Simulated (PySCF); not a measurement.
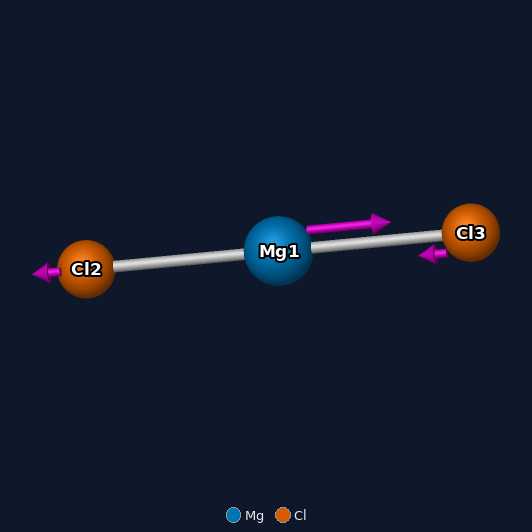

The arrows show one normal mode. Harmonic vibrations computed with RKS-based PBE, Mg def2-TZVP, Cl def2-TZVP; non-relativistic; density fitting (PySCF 2.14.0) at a stationary point of the same level.

> What kind of motion is it?

Mostly out-of-phase stretching of 2 Mg–Cl bonds.

> Estimate its harmonic wavenumber.

607 cm⁻¹, symmetry σu+ in D∞h, infrared intensity 140 km/mol; it is mode 4 of 4 counted from the lowest.

Run time: the PySCF run behind this (3 atoms in its input) needed 10 s (wall time) on 2 threads of Arm Neoverse V2. The host was shared with other jobs, which can slow a run.
